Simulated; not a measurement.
**KSi2Sb3: from a guess to a relaxed structure**

The task: take a trial cell of KSi2Sb3 to zero force and stress.

Computed with an electronic-structure code (DFT PBE, scalar-relativistic, plane waves, PAW, unless a step's input says otherwise).

### Step 1. The starting structure

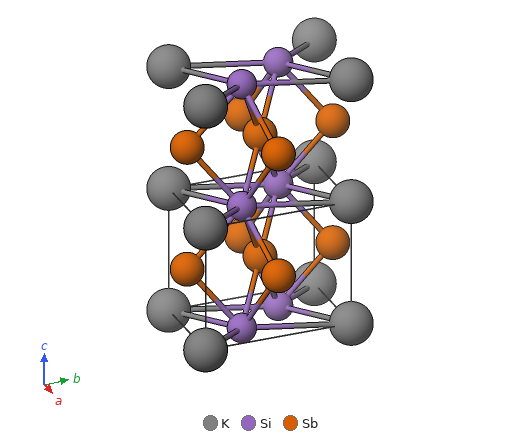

The starting structure, seen slightly off an axis (potassium grey, silicon purple, antimony orange). 1×1×2 cells are drawn. Atoms on the faces are drawn again on the opposite ones.

Coordinates:

```cif
data_structure
_symmetry_space_group_name_H-M 'P 1'
_symmetry_Int_Tables_number 1
_cell_length_a 6.4437
_cell_length_b 6.4437
_cell_length_c 4.1591
_cell_angle_alpha 90.000
_cell_angle_beta 90.000
_cell_angle_gamma 120.000
_cell_volume 149.56
loop_
_atom_site_label
_atom_site_type_symbol
_atom_site_fract_x
_atom_site_fract_y
_atom_site_fract_z
_atom_site_occupancy
K1 K 0.00000 0.00000 0.00000 1
Si1 Si 0.33333 0.66667 0.00000 1
Si2 Si 0.66667 0.33333 0.00000 1
Sb1 Sb 0.50000 0.00000 0.50000 1
Sb2 Sb 0.50000 0.50000 0.50000 1
Sb3 Sb 0.00000 0.50000 0.50000 1
```

A structure generator made this guess: species swapped into a database cell of DySi2Rh3 (P6/mmm, No. 191), with K on the Dy sites and Sb on the Rh sites. Lengths come from tabulated atomic sizes and are only a guess.

### Step 2. A first look at the guess

input.yaml

```yaml
crystal:
  lattice:
    - [6.44368704, 0.0, 0.0]
    - [-3.22184352, 5.58039667, 0.0]
    - [0.0, 0.0, 4.1591497]
  atoms:
    - { symbol: K, position: [0.0, 0.0, 0.0] }
    - { symbol: Si, position: [0.33333333, 0.66666667, 0.0] }
    - { symbol: Si, position: [0.66666667, 0.33333333, 0.0] }
    - { symbol: Sb, position: [0.5, 0.0, 0.5] }
    - { symbol: Sb, position: [0.5, 0.5, 0.5] }
    - { symbol: Sb, position: [0.0, 0.5, 0.5] }
basis:
  ecutwfc: 420
kpoints:
  mp_grid: { grid: [3, 3, 4] }
hamiltonian:
  xc: pbe
scf:
  occupations: { method: gaussian, width: 0.1 }
  lower_state_search: "off"
output:
  forces: true
  stress: true
  eigenvalues: true
```

Command:

```
dft run input.yaml --threads 1 --pin off --max-ram 2560MiB --backend cpu --events-out ev --progress --plain --runs-dir out
```

Output (excerpt; [...] marks lines left out):

```text
Warning: RAYON_NUM_THREADS=1 ignored (pool sized by the plan → 1); use --threads N
[...]
Pseudopotentials: kind: paw
Pseudopotential: K, paw, valence charge 9, recommended cutoff 420 eV (normal), K.paw
Pseudopotential: Si, paw, valence charge 4, recommended cutoff 420 eV (normal), Si.paw
Pseudopotential: Sb, paw, valence charge 15, recommended cutoff 420 eV (normal), Sb.paw
Functional definition: PBE
[...]
Crystal: 6 atoms, lattice volume = 149.556 Å³
Basis set: ecut = 420 eV, 2929 PW (Γ), exchange–correlation on 90×90×60 points (8 copies of the dense FFT grid, shifted against one another)
Bands: 38, of which v1, the nominal top of the filled ones, is band 31 counted from 1 (30 counted from 0)
Symmetry: 24 space group operations
[...]
SCF converged after 8 iterations
Free energy (F): -22260.925248 eV
[...]
E sigma→0 (E₀):  -22260.908234 eV
Entropy (-TS):   -0.034027 eV (-5.671 meV/atom)
Fermi energy:    9.318764 eV
[...]
--- Forces (eV/Å), atoms counted from 1 ---
  atom   1  K     -0.00000000     0.00000000     0.00000000
  atom   2  Si    -0.00000000    -0.00000000     0.00000000
  atom   3  Si    -0.00000000     0.00000000     0.00000000
  atom   4  Sb    -0.00000000    -0.00000000     0.00000000
  atom   5  Sb     0.00000000     0.00000000     0.00000000
  atom   6  Sb     0.00000000     0.00000000     0.00000000
[...]
--- Stress (GPa, compression-positive) ---
        9.598806      -0.000000       0.000000
       -0.000000       9.598806       0.000000
        0.000000       0.000000       2.689228
  P = ⅓ Tr σ = 7.2956 GPa (72.956 kbar)
--- Band table (eV; the first three rows and the last of 9) ---
[...]
```

It took 7.4 s on 1 thread of Intel Xeon at 2.70GHz, shared host; peak memory 0.42 GiB.

The probe gives pressure 7.3 GPa, largest force 0.00 eV/Å, gap on this mesh none (metal). A cheap, loose relaxation comes first.

### Step 3. A loose first relaxation

input.yaml, as its differences from that of step 2:

```diff
@@ -25 +25,6 @@
   eigenvalues: true
+relax:
+  adjacent_minimum: "off"
+  f_tol: 0.04
+  max_steps: 70
+  cell: { stress_tol: 0.4 }
```

Command:

```
dft run input.yaml --threads 1 --pin off --max-ram 2560MiB --backend cpu --events-out ev --progress --plain --runs-dir out
```

Output:

```text
Warning: RAYON_NUM_THREADS=1 ignored (pool sized by the plan → 1); use --threads N
Engine: dft, x86_64-unknown-linux-gnu
[... 5 set-up lines as earlier in the session ...]
  parameter kappa = 0.804
  parameter beta = 0.06672455060314922
  exchange = pbe_x(kappa = kappa, mu = beta*pi^2/3)
  correlation = pbe_c(beta = beta)
Crystal: 6 atoms, lattice volume = 149.556 Å³
Basis set: ecut = 420 eV, 2929 PW (Γ), exchange–correlation on 90×90×60 points (8 copies of the dense FFT grid, shifted against one another)
Bands: 38, of which v1, the nominal top of the filled ones, is band 31 counted from 1 (30 counted from 0)
[... 1 set-up line as earlier in the session ...]
Space group: P6/mmm (ITA 191), of the structure as read, at distance tolerance 5.3e-5 Å
k-points: 9 of 36
Non-local potential: K, projectors of the file, l = 0: 3, l = 1: 2, l = 2: 2
Non-local potential: Si, projectors of the file, l = 0: 2, l = 1: 2, l = 2: 2
Non-local potential: Sb, projectors of the file, l = 0: 2, l = 1: 2, l = 2: 2, l = 3: 2
PAW form: soft (Blöchl's): semilocal exchange-correlation on the pseudo side does not see the compensation charge
PAW one-centre angular grid: K, 110 points (default); XC on 64 Gauss nodes
PAW one-centre angular grid: Si, 110 points (default); XC on 64 Gauss nodes
PAW one-centre angular grid: Sb, 590 points (default); XC on 64 Gauss nodes
Initial density: superposition of atomic densities (neutral atoms: chi_scale 0, normalization atom), corrected by the library's trained network
Initial wavefunctions: pseudopotential atomic-orbital guess
Functional: x = pbe(κ = 0.804, μ = 0.2195149727645171), c = pbe(β = 0.06672455060314922)
SCF iter   1: F=—  HF=-22260.950622 eV  |F-HF|=—  |Δ(HF+E_count)|=         —  Δρ=5.23e-3  dr2=9.64e-2  ethr=1.77e-3  ⟨swp⟩=7.3  Hψ=1528  notcnv=0
preconditioner: auto → Resta (q_TF=auto, 2.356 Å⁻¹)  ε∞=4.1  [insulator: Δε(μ)=0.182 eV  Ē_g=9.371 eV  σ=0.100 eV  W_gap=0.51  n_scr=32 (ndim 8)  ℏωp=16.6 eV  f_vac=0.007  D(μ)=5.75/eV (n_scr^D=44)  ε∞_Penn≈4.1]
SCF iter   2: F=—  HF=-22260.927565 eV  |F-HF|=—  |Δ(HF+E_count)|=   2.31e-2  Δρ=2.19e-3  dr2=1.30e-2  ethr=1.55e-4  ⟨swp⟩=2.2  Hψ=484  notcnv=0  defer=1
preconditioner: auto → Kerker (q_TF=auto, 2.356 Å⁻¹)  [metal: Δε(μ)=0.017 eV  Ē_g=9.390 eV  σ=0.100 eV  W_gap=0.09  n_scr=32 (ndim 8)  ℏωp=16.6 eV  f_vac=0.007  D(μ)=6.30/eV (n_scr^D=56)]
SCF iter   3: F=—  HF=-22260.925466 eV  |F-HF|=—  |Δ(HF+E_count)|=   2.10e-3  Δρ=7.66e-4  dr2=1.68e-3  ethr=2.10e-5  ⟨swp⟩=2.0  Hψ=409  notcnv=0  defer=1
SCF iter   4: F=—  HF=-22260.925383 eV  |F-HF|=—  |Δ(HF+E_count)|=   8.30e-5  Δρ=3.42e-4  dr2=5.69e-4  ethr=2.71e-6  ⟨swp⟩=1.2  Hψ=334  notcnv=0  defer=1
SCF iter   5: F=—  HF=-22260.925273 eV  |F-HF|=—  |Δ(HF+E_count)|=   1.10e-4  Δρ=1.26e-4  dr2=7.47e-5  ethr=9.17e-7  ⟨swp⟩=2.1  Hψ=399  notcnv=0  defer=1
SCF iter   6: F=—  HF=-22260.925248 eV  |F-HF|=—  |Δ(HF+E_count)|=   2.51e-5  Δρ=3.39e-5  dr2=3.61e-6  ethr=1.20e-7  ⟨swp⟩=2.0  Hψ=455  notcnv=0  defer=1
SCF iter   7: F=—  HF=-22260.925248 eV  |F-HF|=—  |Δ(HF+E_count)|=   2.38e-7  Δρ=1.04e-5  dr2=3.72e-7  ethr=5.82e-9  ⟨swp⟩=2.0  Hψ=480  notcnv=0  defer=1
SCF iter   8: F=-22260.925248 eV  HF=-22260.925248 eV  |F-HF|=7.70e-9  |Δ(HF+E_count)|=   7.43e-8  Δρ=3.88e-6  dr2=3.31e-8  ethr=1.61e-10  ⟨swp⟩=10.6  Hψ=1421  notcnv=0
SCF 1 converged in 8 iterations: F = -22260.925248 eV  dr2 = 3.31e-8
relax step   1: F+E_penalty+E_count = -22260.92524795 eV  Δ(F+E_penalty+E_count) = +0.000e0 eV  max|allowed force component| = 4.626e-17 eV/Å  Δτ_max = 0.0000 Å  P = +7.296 GPa  Ω = 149.556 Å³  (8 SCF iters, dr2 threshold 1.00e-7 eV, accepted)
Crystal: 6 atoms, lattice volume = 164.727 Å³
Basis set: ecut = 420 eV, 3217 PW (Γ), exchange–correlation on 90×90×60 points (8 copies of the dense FFT grid, shifted against one another)
Initial density: handed on by an earlier stage of this run
Initial wavefunctions: those handed on with the density
iter 1 solved again at ethr=7.98e-5 eV; its pass at ethr=3.10e-3 eV (dr2=4.95e-2 eV) is discarded
SCF iter   1: F=—  HF=-22261.552969 eV  |F-HF|=—  |Δ(HF+E_count)|=         —  Δρ=4.36e-3  dr2=5.02e-2  ethr=7.98e-5  ⟨swp⟩=1.2  Hψ=2081  notcnv=0
preconditioner: auto → LDOS  [insulator: Δε(μ)=0.195 eV  Ē_g=9.139 eV  σ=0.100 eV  W_gap=0.73  n_scr=32 (ndim 8)  ℏωp=15.8 eV  f_vac=0.013  D(μ)=4.91/eV (n_scr^D=32)  ε∞_Penn≈4.0  β→1.0]
SCF iter   2: F=—  HF=-22261.540046 eV  |F-HF|=—  |Δ(HF+E_count)|=   1.29e-2  Δρ=1.80e-3  dr2=9.75e-3  ethr=7.98e-5  ⟨swp⟩=2.0  Hψ=520  notcnv=0
SCF iter   3: F=—  HF=-22261.538304 eV  |F-HF|=—  |Δ(HF+E_count)|=   1.74e-3  Δρ=4.63e-4  dr2=3.61e-4  ethr=1.57e-5  ⟨swp⟩=2.7  Hψ=616  notcnv=0
SCF iter   4: F=—  HF=-22261.538373 eV  |F-HF|=—  |Δ(HF+E_count)|=   6.90e-5  Δρ=2.44e-4  dr2=1.09e-4  ethr=5.81e-7  ⟨swp⟩=2.0  Hψ=592  notcnv=0
SCF iter   5: F=—  HF=-22261.538332 eV  |F-HF|=—  |Δ(HF+E_count)|=   4.14e-5  Δρ=3.34e-5  dr2=1.90e-6  ethr=1.76e-7  ⟨swp⟩=2.0  Hψ=607  notcnv=0
SCF iter   6: F=-22261.538333 eV  HF=-22261.538333 eV  |F-HF|=5.24e-8  |Δ(HF+E_count)|=   9.42e-7  Δρ=8.23e-6  dr2=1.27e-7  ethr=9.68e-10  ⟨swp⟩=7.7  Hψ=1529  notcnv=0
SCF 2 converged in 6 iterations: F = -22261.538333 eV  dr2 = 1.27e-7
relax step   2: F+E_penalty+E_count = -22261.53833288 eV  Δ(F+E_penalty+E_count) = -6.131e-1 eV  max|allowed force component| = 1.511e-16 eV/Å  Δτ_max = 0.0000 Å  P = +1.682 GPa  Ω = 164.727 Å³  energy of the carried Pulay correction = -2.605e-3 eV  (6 SCF iters, dr2 threshold 6.00e-7 eV, accepted)
Crystal: 6 atoms, lattice volume = 172.027 Å³
Basis set: ecut = 420 eV, 3367 PW (Γ), exchange–correlation on 90×90×60 points (8 copies of the dense FFT grid, shifted against one another)
iter 1 solved again at ethr=1.68e-5 eV; its pass at ethr=3.10e-3 eV (dr2=1.04e-2 eV) is discarded
SCF iter   1: F=—  HF=-22261.774414 eV  |F-HF|=—  |Δ(HF+E_count)|=         —  Δρ=2.05e-3  dr2=1.05e-2  ethr=1.68e-5  ⟨swp⟩=1.3  Hψ=2262  notcnv=0
preconditioner: auto → LDOS  [metal: Δε(μ)=0.040 eV  Ē_g=9.109 eV  σ=0.100 eV  W_gap=0.22  n_scr=32 (ndim 8)  ℏωp=15.5 eV  f_vac=0.011  D(μ)=6.26/eV (n_scr^D=44)  β→1.0]
SCF iter   2: F=—  HF=-22261.773512 eV  |F-HF|=—  |Δ(HF+E_count)|=   9.01e-4  Δρ=7.31e-4  dr2=1.84e-3  ethr=1.68e-5  ⟨swp⟩=2.0  Hψ=617  notcnv=0
SCF iter   3: F=—  HF=-22261.773273 eV  |F-HF|=—  |Δ(HF+E_count)|=   2.40e-4  Δρ=3.89e-4  dr2=3.32e-4  ethr=2.96e-6  ⟨swp⟩=2.0  Hψ=609  notcnv=0
SCF iter   4: F=—  HF=-22261.773219 eV  |F-HF|=—  |Δ(HF+E_count)|=   5.33e-5  Δρ=1.12e-4  dr2=2.84e-5  ethr=5.35e-7  ⟨swp⟩=2.2  Hψ=610  notcnv=0
SCF iter   5: F=-22261.773212 eV  HF=-22261.773212 eV  |F-HF|=8.38e-8  |Δ(HF+E_count)|=   7.24e-6  Δρ=1.69e-5  dr2=5.75e-7  ethr=9.68e-10  ⟨swp⟩=7.2  Hψ=1845  notcnv=0
SCF 3 converged in 5 iterations: F = -22261.773212 eV  dr2 = 5.75e-7
relax step   3: F+E_penalty+E_count = -22261.77321212 eV  Δ(F+E_penalty+E_count) = -2.349e-1 eV  max|allowed force component| = 1.099e-17 eV/Å  Δτ_max = 0.0000 Å  P = -0.216 GPa  Ω = 172.027 Å³  energy of the carried Pulay correction = -3.792e-3 eV  (5 SCF iters, dr2 threshold 6.00e-7 eV, accepted)
[... 10 lines left out ...]
relax step   4: F+E_penalty+E_count = -22261.81088965 eV  Δ(F+E_penalty+E_count) = -3.768e-2 eV  max|allowed force component| = 5.089e-17 eV/Å  Δτ_max = 0.0000 Å  P = -0.270 GPa  Ω = 171.922 Å³  energy of the carried Pulay correction = -3.784e-3 eV  (5 SCF iters, dr2 threshold 6.00e-7 eV, accepted)
[... 12 lines left out ...]
relax step   5: F+E_penalty+E_count = -22261.75855194 eV  Δ(F+E_penalty+E_count) = +5.234e-2 eV  max|allowed force component| = 4.549e-17 eV/Å  Δτ_max = 0.0000 Å  P = +0.484 GPa  Ω = 170.262 Å³  energy of the carried Pulay correction = -3.543e-3 eV  (7 SCF iters, dr2 threshold 6.00e-7 eV, rejected (line search))
[... 11 lines left out ...]
relax step   6: F+E_penalty+E_count = -22261.82975703 eV  Δ(F+E_penalty+E_count) = -1.887e-2 eV  max|allowed force component| = 6.014e-17 eV/Å  Δτ_max = 0.0000 Å  P = -0.127 GPa  Ω = 171.403 Å³  energy of the carried Pulay correction = -3.708e-3 eV  (6 SCF iters, accepted)
[... 9 lines left out ...]
relax step   7: F+E_penalty+E_count = -22261.83038718 eV  Δ(F+E_penalty+E_count) = -6.301e-4 eV  max|allowed force component| = 3.701e-17 eV/Å  Δτ_max = 0.0000 Å  P = +0.072 GPa  Ω = 170.871 Å³  energy of the carried Pulay correction = -3.630e-3 eV  (4 SCF iters, dr2 threshold 6.00e-7 eV, accepted)
[... 8 lines left out ...]
relax step   8: F+E_penalty+E_count = -22261.83297215 eV  Δ(F+E_penalty+E_count) = -2.585e-3 eV  max|allowed force component| = 4.009e-17 eV/Å  Δτ_max = 0.0000 Å  P = +0.026 GPa  Ω = 170.907 Å³  energy of the carried Pulay correction = -3.632e-3 eV  (4 SCF iters, dr2 threshold 6.00e-7 eV, accepted)
Basis set: ecut = 420 eV, 3361 PW (Γ), exchange–correlation on 100×100×54 points (8 copies of the dense FFT grid, shifted against one another)
Initial wavefunctions: pseudopotential atomic-orbital guess (no wavefunctions were taken with the density)
iter 1 solved again at ethr=6.98e-7 eV; its pass at ethr=3.10e-3 eV (dr2=4.33e-4 eV) is discarded
SCF iter   1: F=—  HF=-22261.846343 eV  |F-HF|=—  |Δ(HF+E_count)|=         —  Δρ=1.83e-4  dr2=1.08e-5  ethr=6.98e-7  ⟨swp⟩=3.0  Hψ=2351  notcnv=0
preconditioner: auto → LDOS  [insulator: Δε(μ)=0.170 eV  Ē_g=9.209 eV  σ=0.100 eV  W_gap=0.77  n_scr=32 (ndim 8)  ℏωp=15.6 eV  f_vac=0.011  D(μ)=3.36/eV (n_scr^D=14)  ε∞_Penn≈3.9  β→1.0]
SCF iter   2: F=—  HF=-22261.846436 eV  |F-HF|=—  |Δ(HF+E_count)|=   9.32e-5  Δρ=3.34e-5  dr2=1.27e-6  ethr=1.75e-8  ⟨swp⟩=2.0  Hψ=618  notcnv=0
SCF iter   3: F=—  HF=-22261.846439 eV  |F-HF|=—  |Δ(HF+E_count)|=   2.88e-6  Δρ=1.08e-5  dr2=1.43e-7  ethr=2.04e-9  ⟨swp⟩=2.0  Hψ=609  notcnv=0
SCF iter   4: F=—  HF=-22261.846439 eV  |F-HF|=—  |Δ(HF+E_count)|=   1.37e-8  Δρ=2.16e-6  dr2=7.56e-9  ethr=2.30e-10  ⟨swp⟩=2.0  Hψ=609  notcnv=0
SCF iter   5: F=-22261.846439 eV  HF=-22261.846439 eV  |F-HF|=1.13e-10  |Δ(HF+E_count)|=  4.58e-10  Δρ=3.82e-7  dr2=1.85e-10  ethr=6.19e-12  ⟨swp⟩=7.0  Hψ=1321  notcnv=0
SCF 9 converged in 5 iterations: F = -22261.846439 eV  dr2 = 1.85e-10
relax step   9: F+E_penalty+E_count = -22261.84643926 eV  Δ(F+E_penalty+E_count) = -1.347e-2 eV  max|allowed force component| = 3.701e-17 eV/Å  Δτ_max = 0.0000 Å  P = +0.169 GPa  Ω = 170.907 Å³  stress off target by 2.82e-1 GPa  SCF on the basis re-selected at this cell (its energy is not comparable with the rows above)  (5 SCF iters)
basis re-selected at this cell: Δ(F+E_penalty+E_count) = -1.347e-2 eV, ΔP = +0.143 GPa vs the last step (what re-selecting the basis moved, of the pressure what is left beyond the Pulay correction that the steps carried, after the strain that the cell walked since its last selection, with what the two solves' SCF thresholds leave and, on support functions, any second-order correction that the steps lacked; it is no measure of the basis error at this ecutwfc). The dense FFT grid was sized anew with the basis: this SCF ran on 50×50×27 points, the steps before it on 45×45×30, so part of this shift can come from that change (see relax.cell in the input reference). This SCF's stress stands 2.82e-1 GPa from its target on what of the cell is left free (relax.cell.stress_tol is 4.00e-1 GPa) and its largest allowed force component is 3.70e-17 eV/Å (relax.f_tol is 4.00e-2 eV/Å): within both
SCF converged after 5 iterations
Free energy (F): -22261.846439 eV
Harris-Foulkes:  -22261.846439 eV  (|F-HF|=1.13e-10)
Internal energy: -22261.829659 eV  (E = F + TS)
E sigma→0 (E₀):  -22261.838049 eV
Entropy (-TS):   -0.016780 eV (-2.797 meV/atom)
Fermi energy:    7.886315 eV
--- Per-component energies (eV) ---
  E_band       = -658.224003
  E_kinetic    = 951.801259
  E_local      = -6106.594739  (includes V_loc(G=0)·N_el)
  E_nonlocal   = 1150.754461
  E_hartree    = 2703.718078
  E_xc         = -659.980959
  E_vxc        = -545.871678  (∫ρ·V_xc dr)
  E_paw        = -15532.134567  (= ΣΔE_a)
  E_vpaw       = -1515.748338  (= ΣTr[D̂ρ^β])
  E_aug_tail   = 0.000006  (compensation charges beyond the density's cutoff)
  E_ewald      = -4769.393196
  E_smearing   = -0.016780  (= −TS)
  E_closure    = 0.000000  (closes the sum)
  Σ components = -22261.846439   (vs F -22261.846439, Δ=0.00e0)
--- Forces (eV/Å), atoms counted from 1 ---
  atom   1  K      0.00000000     0.00000000     0.00000000
  atom   2  Si     0.00000000     0.00000000     0.00000000
  atom   3  Si     0.00000000    -0.00000000     0.00000000
  atom   4  Sb    -0.00000000    -0.00000000     0.00000000
  atom   5  Sb     0.00000000     0.00000000     0.00000000
  atom   6  Sb     0.00000000    -0.00000000     0.00000000
  max |Σ_I F_I| component: 9.25e-18 eV/Å
--- Stress (GPa, compression-positive) ---
        0.282245      -0.000000       0.000000
       -0.000000       0.282245       0.000000
        0.000000       0.000000      -0.058725
  P = ⅓ Tr σ = 0.1686 GPa (1.686 kbar)
--- Band table (eV; the first three rows and the last of 9) ---
  k-point 0: bands = ["-23.5550", "-21.2656", "-21.2524", "-21.2402", "-21.2402", "-21.2383", "-21.2383", "-21.2043", "-21.2043", "-21.1937", "-21.1850", "-21.1850", "-21.1817", "-21.1817", "-21.1773", "-21.1756", "-7.0188", "-7.0188", "-6.9807", "-4.4370", "-1.6443", "-1.6443", "-1.2742", "3.6730", "3.6730", "4.8637", "5.4643", "7.6729", "7.6729", "8.3471", "8.6931", "8.6931", "8.7081", "8.8516", "9.2919", "9.6860", "9.6860", "10.8819"]
  k-point 1: bands = ["-23.5454", "-21.2610", "-21.2572", "-21.2416", "-21.2416", "-21.2354", "-21.2354", "-21.2031", "-21.2031", "-21.1878", "-21.1842", "-21.1842", "-21.1804", "-21.1804", "-21.1796", "-21.1754", "-7.1088", "-7.0017", "-7.0017", "-3.8347", "-1.1476", "-1.1476", "-0.6108", "1.4906", "4.2414", "4.2414", "4.5746", "5.2879", "5.2879", "7.3875", "7.9924", "7.9924", "9.2301", "10.1368", "10.1368", "10.3644", "11.4712", "11.4712"]
  k-point 2: bands = ["-23.5358", "-21.2620", "-21.2570", "-21.2449", "-21.2449", "-21.2315", "-21.2315", "-21.2021", "-21.2021", "-21.1868", "-21.1868", "-21.1820", "-21.1813", "-21.1752", "-21.1748", "-21.1748", "-7.2323", "-6.9846", "-6.9846", "-2.6180", "-0.8984", "-0.3757", "-0.3757", "1.0471", "1.7224", "3.2608", "3.2608", "5.2775", "5.2775", "7.2820", "7.2820", "9.1351", "9.3930", "9.3930", "9.5560", "9.7046", "12.1794", "12.5393"]
  k-point 8: bands = ["-23.5358", "-21.2534", "-21.2534", "-21.2446", "-21.2413", "-21.2413", "-21.2240", "-21.2092", "-21.1917", "-21.1917", "-21.1871", "-21.1845", "-21.1845", "-21.1780", "-21.1780", "-21.1752", "-7.2308", "-6.9861", "-6.9861", "-1.8756", "-1.8756", "-0.4477", "-0.1982", "-0.1982", "3.1717", "4.2713", "4.2713", "5.3866", "5.3866", "6.2415", "7.7179", "7.7179", "7.7954", "7.9688", "9.5451", "10.6780", "10.6780", "11.5412"]
--- Relaxed structure (8 steps of the walk, 7 accepted, 1 SCFs on fresh bases) ---
  F+E_penalty+E_count = -22261.84643926 eV   max|allowed force component| = 3.701e-17 eV/Å   (the final SCF, on the basis selected at the relaxed cell)
  cell:  # Å, volume = 170.9072 Å³
    - [7.196458352147188, 7.793256719922081e-35, 0.0]
    - [-3.598229176073594, 6.232315750236164, 0.0]
    - [0.0, 0.0, 3.810589910624375]
  atoms:
    - { symbol: K, position: [-3.298087545059636e-35, -4.935695501898938e-35, 0.0] }
    - { symbol: Si, position: [0.33333333333333337, 0.6666666666666667, 0.0] }
    - { symbol: Si, position: [0.6666666666666667, 0.33333333333333337, 0.0] }
    - { symbol: Sb, position: [0.5, -7.065758932460484e-35, 0.5] }
    - { symbol: Sb, position: [0.5, 0.5, 0.5] }
    - { symbol: Sb, position: [0.0, 0.5, 0.5] }
```

It took 72 s on 1 thread of Intel Xeon at 2.70GHz, shared host; peak memory 0.45 GiB.

Step by step:

| step | energy from step 1 (eV/cell) | largest force component (eV/Å) | pressure (GPa) | volume (Å³) |
| --- | --- | --- | --- | --- |
| 1 | 0.0000 | 0.0000 | 7.30 | 149.56 |
| 2 | -0.6131 | 0.0000 | 1.68 | 164.73 |
| 3 | -0.8480 | 0.0000 | -0.22 | 172.03 |
| 4 | -0.8856 | 0.0000 | -0.27 | 171.92 |
| 5 | -0.8333 | 0.0000 | 0.48 | 170.26 |
| 6 | -0.9045 | 0.0000 | -0.13 | 171.40 |
| 7 | -0.9051 | 0.0000 | 0.07 | 170.87 |
| 8 | -0.9077 | 0.0000 | 0.03 | 170.91 |
| 9 | -0.9212 | 0.0000 | 0.17 | 170.91 |

Step 1 is the start. Step 9 repeats the geometry before it on a plane-wave basis chosen anew for that cell, so its energy need not be comparable with the rows above. Step 5 was tried and not accepted.

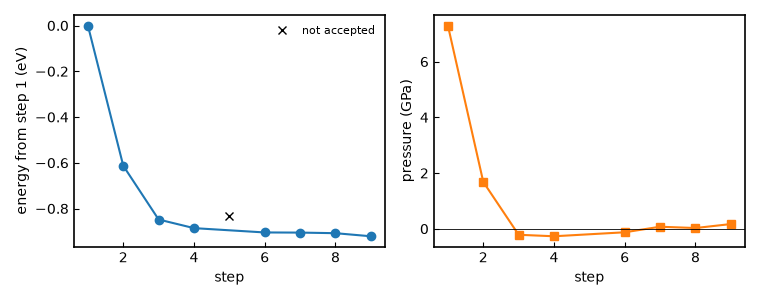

Energy and pressure along the relaxation.

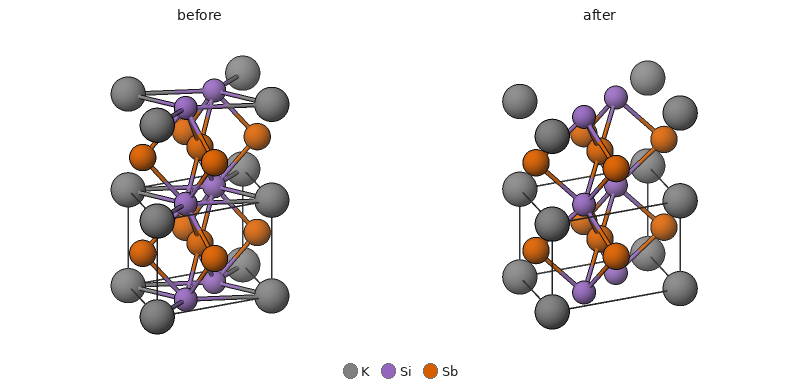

The structure before (left) and after (right) the relaxation, drawn at the same scale.

|  | before | after | change |
| --- | --- | --- | --- |
| a (Å) | 6.444 | 7.196 | +11.7 % |
| b (Å) | 6.444 | 7.196 | +11.7 % |
| c (Å) | 4.159 | 3.811 | -8.4 % |
| volume (Å³/atom) | 24.93 | 28.48 | +14.3 % |
| shortest distance (Å) | 2.790 | 2.819 | +1.0 % |
| space group (0.01 Å) | P6/mmm | P6/mmm | same |

Forces and stress were held to the start's 24 operations: a distortion of lower symmetry was not tested.

(Continued in part 2 of 2.)
